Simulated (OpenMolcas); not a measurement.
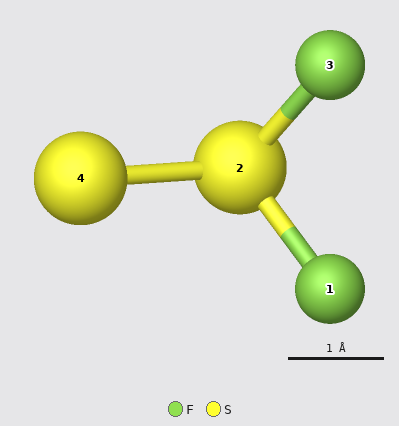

The structure (ball-and-stick view, seen at a tilt; atoms are numbered from 1 in the order of the input).

## S2F2 (charge +1): single-point calculation

System: S2F2 (Thio-thionyl fluoride), charge +1, multiplicity 2.
Method: NEVPT2/STO-3G (OpenMolcas 26.06).

The geometry is that of the parent species in another charge or spin state. The geometry comes from this level: GFN2-xTB.

Input
```
&GATEWAY
 BasLib
 $CurrDir
 BasisSet
 F.STO-3G....
 F1 0.766610 0.341640 1.237090 angstrom
 F3 0.333030 -1.428520 -0.291570 angstrom
 End of Basis
 BasisSet
 S.STO-3G....
 S2 -0.514710 -0.073220 0.231030 angstrom
 S4 -0.584940 1.160090 -1.176550 angstrom
 End of Basis

&SEWARD

&RASSCF
 FileOrb
 $CurrDir/step2.RasOrb
 Spin
 2
 Nactel
 3 0 0
 Inactive
 23
 Ras2
 3
 OrbListing
 Nothing

&CASPT2
 SC-NEVPT2
 Frozen
 12
```

Command:
```bash
export MOLCAS_MEM=1860
pymolcas step4.inp > step4.log
```

Output
```
--- Start Module: gateway ---

                                              &GATEWAY

                       available to each process: 1.9 GB of memory, 1 thread

 Basis Set     1 Label: F.STO-3G....
 Basis set is read from library:.
 basistype.tbl is not found

 Basis Set     2 Label: S.STO-3G....
 Basis set is read from library:.
 basistype.tbl is not found

++    Symmetry information:
      ---------------------

                    Character Table for C1

                             E
                    a        1  x, y, xy, Rz, z, xz, Ry, yz, Rx, I
--

++    Basis set information:
      ----------------------

      Basis set label: F.STO-3G.........

      Electronic valence basis set:
      ------------------
      Associated Effective Charge   9.000000 au
      Associated Actual Charge      9.000000 au
      Nuclear Model: Point charge

      Shell  nPrim  nBasis  Cartesian Spherical Contaminant
         s       6       2        X
         p       3       1        X

      Basis set label: S.STO-3G.........

      Electronic valence basis set:
      ------------------
      Associated Effective Charge  16.000000 au
      Associated Actual Charge     16.000000 au
      Nuclear Model: Point charge

      Shell  nPrim  nBasis  Cartesian Spherical Contaminant
         s       9       3        X
         p       6       2        X
--

++    Molecular structure info:
      -------------------------

                    ************************************************
                    **** Cartesian Coordinates / bohr, angstrom ****
                    ************************************************

     Center  Label                x              y              z                     x              y              z
        1      F1               1.448683       0.645606       2.337761              0.766610       0.341640       1.237090
        2      F3               0.629335      -2.699512      -0.550987              0.333030      -1.428520      -0.291570
        3      S2              -0.972661      -0.138366       0.436583             -0.514710      -0.073220       0.231030
        4      S4              -1.105376       2.192252      -2.223357             -0.584940       1.160090      -1.176550

                    ***************************************
                    *    InterNuclear Distances / bohr    *
                    ***************************************

               1 F1            2 F3            3 S2            4 S4
    1 F1       0.000000
    2 F3       4.495110        0.000000
    3 S2       3.176790        3.178232        0.000000
    4 S4       5.451526        5.453018        3.539022        0.000000

                    *******************************************
                    *    InterNuclear Distances / angstrom    *
                    *******************************************

               1 F1            2 F3            3 S2            4 S4
    1 F1       0.000000
    2 F3       2.378710        0.000000
    3 S2       1.681085        1.681848        0.000000
    4 S4       2.884823        2.885613        1.872770        0.000000
--

            Nuclear Potential Energy            233.81495158 au

--- Stop Module: gateway /rc=_RC_ALL_IS_WELL_ ---

--- Start Module: seward ---

                                              &SEWARD

                       available to each process: 1.9 GB of memory, 1 thread

               SEWARD will generate:
                  Multipole Moment integrals up to order  2
                  Kinetic Energy integrals
                  Nuclear Attraction integrals (point charge)
                  One-Electron Hamiltonian integrals
                  Velocity integrals
                  Orbital angular momentum around ( -0.2645   0.2614  -0.2274 )
                  Velocity quadrupole around ( -0.2645   0.2614  -0.2274 )
                  Two-Electron Repulsion integrals

                   Integrals are discarded if absolute value <: 1.00E-14
                   Integral cutoff threshold is set to       <: 1.00E-16

            Nuclear Potential Energy            233.81495158 au

      Basis set specifications :
      Symmetry species         a
      Basis functions           28

--- Stop Module: seward /rc=_RC_ALL_IS_WELL_ ---
--- Module seward spent 1 second ---

--- Start Module: rasscf ---

                                              &RASSCF

                       available to each process: 1.9 GB of memory, 1 thread

      Header of the ONEINT file:
      --------------------------

      OrdInt status: non-squared

      Cartesian coordinates in angstrom:
      -----------------------------------------------------
      No.  Label        X            Y            Z
      -----------------------------------------------------
       1   F1         0.76661000   0.34164000   1.23709000
       2   F3         0.33303000  -1.42852000  -0.29157000
       3   S2        -0.51471000  -0.07322000   0.23103000
       4   S4        -0.58494000   1.16009000  -1.17655000
      -----------------------------------------------------
      Nuclear repulsion energy =  233.81495158

++    Wave function specifications:
      -----------------------------

      Number of closed shell electrons          46
      Number of electrons in active shells       3
      Max number of holes in RAS1 space          0
      Max nr of electrons in RAS3 space          0
      Number of inactive orbitals               23
      Number of active orbitals                  3
      Number of secondary orbitals               2
      Spin quantum number                      0.5
      State symmetry                             1
--

++    Orbital specifications:
      -----------------------

      Symmetry species                           1
                                                 a
      Frozen orbitals                            0
      Inactive orbitals                         23
      Active orbitals                            3
      RAS1 orbitals                              0
      RAS2 orbitals                              3
      RAS3 orbitals                              0
      Secondary orbitals                         2
      Deleted orbitals                           0
      Number of basis functions                 28
--

++    CI expansion specifications:
      ----------------------------

      Number of CSFs                             8
      Number of determinants                     9
      Number of root(s) required                 1
      Root chosen for geometry opt.              1
      CI root used                               1

      highest root included in the CI            1
      max. size of the explicit Hamiltonian      8
--

++    Optimization specifications:
      ----------------------------

      RASSCF algorithm: Conventional
      Maximum number of macro iterations       200
      Maximum number of SX iterations          100
      Threshold for RASSCF energy            1.000E-08
      Threshold for max MO rotation          1.000E-01
      Threshold for max BLB element          1.000E-04
      Level shift parameter                  5.000E-01
      Make Quasi-Newton update
--

      The MO-coefficients are taken from the file:
      step2.RasOrb
      Title: RASSCF average (pseudo-natural) orbitals

      Total molecular charge    1.00

      ************************************************************************************************************************
      *                                            Wave function control section                                             *
      ************************************************************************************************************************

                                         RASSCF iterations: Energy and convergence statistics
                                         ----------------------------------------------------

          iter iter root      energy       change     param      element    value   shift minimum  type update hh:mm:ss
 Nr of preliminary CI iterations:   1
        1   1    3    1  -982.10955665    0.00E+00  -4.96E-06   19  26 1 -2.95E-06   0.28   0.00    SX    NO    0:00:00
        2   1    3    1  -982.10955665   -9.48E-11  -4.11E-06   20  26 1 -2.16E-06   0.28   0.00    SX    NO    0:00:00
        3   1    3    1  -982.10955665   -4.30E-11  -3.37E-06   20  26 1 -1.86E-06   0.28   0.00    SX    NO    0:00:00
        4   1    3    1  -982.10955665   -2.25E-11  -2.74E-06   20  26 1 -1.57E-06   0.28   0.00    SX    NO    0:00:00
      Convergence after  4 iterations
        5   1    3    1  -982.10955665   -1.51E-11  -2.74E-06   20  26 1 -1.31E-06   0.28   0.00    SX    NO    0:00:00

      ************************************************************************************************************************
                                                      Wave function printout:
                       occupation of active orbitals, and spin coupling of open shells (u,d: Spin up or down)
      ************************************************************************************************************************

      Note: transformation to natural orbitals
      has been made, which may change the order of the CSFs.

      printout of CI-coefficients larger than  0.05 for root  1
      energy=    -982.109557
      conf/sym  111     Coeff  Weight
             1  2u0  -0.97840 0.95726
             8  0u2  -0.19550 0.03822

      Natural orbitals and occupation numbers for root  1
      sym 1:   1.917425   0.999875   0.082699

      ************************************************************************************************************************
      *                                                    Final results                                                     *
      ************************************************************************************************************************

++    Final optimization conditions:
      ------------------------------

      Average CI energy                            -982.10955665
      RASSCF energy for state  1                   -982.10955665
      Super-CI energy                                -0.00000000
      RASSCF energy change                           -0.00000000
      Max change in MO coefficients               2.584E-06
      Max non-diagonal density matrix element    -2.744E-06
      Maximum BLB matrix element                 -1.311E-06
      (orbital pair  20,  26 in symmetry   1)
      Norm of electronic gradient            2.404E-06
--

      Final state energy(ies):
      ------------------------

::    RASSCF root number  1 Total energy:   -982.10955665
      Von Neumann Entropy (Root   1) =  0.74839

      Mulliken population analysis for root number:  1
      -----------------------------------------------

++    Molecular charges:
      ------------------

      Mulliken charges per centre
      ---------------------------

                F1      F3      S2      S4
      Total    9.0268  9.0124 15.3034 15.6574

      N-E     -0.0268 -0.0124  0.6966  0.3426

      Total electronic charge=   49.000000

      Total            charge=    1.000000
--

      Expectation values of various properties for root number:  1
      -----------------------------------------------------------

++    Molecular properties:
      ---------------------

      Charge (e):
                      =    1.0000
      Dipole Moment (debye):
      Origin of the operator (angstrom)=   -0.1400    0.1383   -0.1203
                   X= -1.0150E+00               Y=  5.9660E-01               Z= -5.0655E-01           Total=  1.2817E+00
      Center of Charge (angstrom)
                     X=   -0.35126052               Y=    0.26252915               Z=   -0.22579303
      Quadrupole Moment (debye*angstrom):
      Origin of the operator (angstrom)=   -0.1400    0.1383   -0.1203
                  XX= -2.7006E+01              XY= -9.4819E-01              XZ=  4.9187E-01              YY= -2.6407E+01
                  YZ= -1.4820E+00              ZZ= -2.6519E+01
      In traceless form (debye*angstrom)
                  XX= -5.4355E-01              XY= -1.4223E+00              XZ=  7.3780E-01              YY=  3.5607E-01
                  YZ= -2.2230E+00              ZZ=  1.8748E-01
--

      Mulliken spin population analysis for root number:  1
      ---------------------------------------------------

++    Molecular charges:
      ------------------

      Mulliken spin population per centre
      ---------------------------

                F1      F3      S2      S4
      Total    0.0129  0.0418 -0.0054  0.9507

      Total electronic spin=    1.000000
--

      Average orbitals are written to the RASORB file
      Natural orbitals for root   1 are written to the RASORB.1 file
      Spin density orbitals for root   1 are written to the SPDORB.1 file

--- Stop Module: rasscf /rc=_RC_ALL_IS_WELL_ ---
--- Module rasscf spent 1 second ---

--- Start Module: caspt2 ---

                                              &CASPT2

                       available to each process: 1.9 GB of memory, 1 thread

 ###############################################################################
 ###    WARNING: User changed nr of frozen orbitals.                         ###
 ###############################################################################

++    Wave function specifications:
      -----------------------------

      Number of closed shell electrons          22
      Number of electrons in active shells       3
      Max number of holes in RAS1 space          0
      Max number of electrons in RAS3 space      0
      Number of inactive orbitals               11
      Number of active orbitals                  3
      Number of secondary orbitals               2
      Spin quantum number                      0.5
      State symmetry                             1
      Number of CSFs                             8
      Number of CASSCF root(s) available         1
      NEVPT2 state passed to geometry opt.       1
      A file JOBMIX will be created
      This is a CASSCF or RASSCF reference function
--

++    Orbital specifications:
      -----------------------

      Symmetry species                           1
                                                 a
      Frozen orbitals                           12
      Inactive orbitals                         11
      Active orbitals                            3
      Secondary orbitals                         2
      Deleted orbitals                           0
      Number of basis functions                 28
--

++    NEVPT2 specifications:
      ----------------------

      Type of calculation                        SS-NEVPT2
      Internal contraction for energies          partially and strongly contracted
                                                 (PC-NEVPT2 and SC-NEVPT2)
      Denominator threshold for SC-NEVPT2        1.00E-09
      Fock operator                              state-specific
      0th-order Hamiltonian                      DYALL
      IPEA shift                                 0.00
      Real shift                                 0.00
      Imaginary shift                            0.00
      The input orbitals will be transformed to quasi-canonical
--

--------------------------------------------------------------------------------
 Estimated memory requirements:
  POLY3 :                   250248
  RHS:                      251484
  SIGMA :                   251584
  PRPCTL:                        0
 Available workspace:    232490856

++ NEVPT2 computation for group   1

********************************************************************************
 Multi-State initialization phase begins for group   1
--------------------------------------------------------------------------------
********************************************************************************
 Compute H0 matrices for state    1
--------------------------------------------------------------------------------
--------------------------------------------------------------------------------
 H0 matrices have been computed.

********************************************************************************
  NEVPT2 EQUATION SOLUTION
--------------------------------------------------------------------------------

  Total nr of NEVPT2 parameters:
   Before reduction:        2440
   After  reduction:        1955

 Variance of |WF0>:       0.1198012639
-----------------------------------------------------------------------------------------------------------------------------

  FINAL PC-NEVPT2 RESULT:

      Reference energy:        -982.1095566499
      E2 (Non-variational):      -0.0655884261
      E2 (Variational):          -0.0655884261
      Total energy:            -982.1751450760
      Residual norm:              0.0000000000
      Reference weight:           0.96274

      Contributions to the PC-NEVPT2 correlation energy
      Active & Virtual Only:         -0.0002005739
      One Inactive Excited:          -0.0104281858
      Two Inactive Excited:          -0.0549596664

  FINAL SC-NEVPT2 RESULT:

      Reference energy:        -982.1095566499
      E2 (Non-variational):      -0.0654363689
      E2 (Variational):          -0.0654363689
      Total energy:            -982.1749930188
      Residual norm:              0.0000000000
      Reference weight:           0.96307

      Contributions to the SC-NEVPT2 correlation energy
      Active & Virtual only:         -0.0001969232
      One Inactive Excited:          -0.0102961527
      Two Inactive Excited:          -0.0549432929

   (Skip denominator check etc. with SC-NEVPT2 wavefunction)

   (Skipping property calculation,
    use PROP keyword to activate)
--

  Total SC-NEVPT2 energies:
::    SC-NEVPT2 Root  1     Total energy:   -982.17499302

  A NEW JOBIPH FILE NAMED 'JOBMIX' IS PREPARED.
********************************************************************************
--- Stop Module: caspt2 /rc=_RC_ALL_IS_WELL_ ---

.##################.
.# Happy landing! #.
.##################.

    Timing: Wall=3.06 User=2.46 System=0.58
```

Key numbers

```csv
quantity,value
outcome,converged
total energy,−982.174993 hartree
basis functions,28
hardware,"1 thread of Intel Xeon @ 2.50GHz (Skylake/Cascade Lake), 12 GiB of memory available, shared host"
wall time,3.6 s
peak memory,0.37 GiB
```
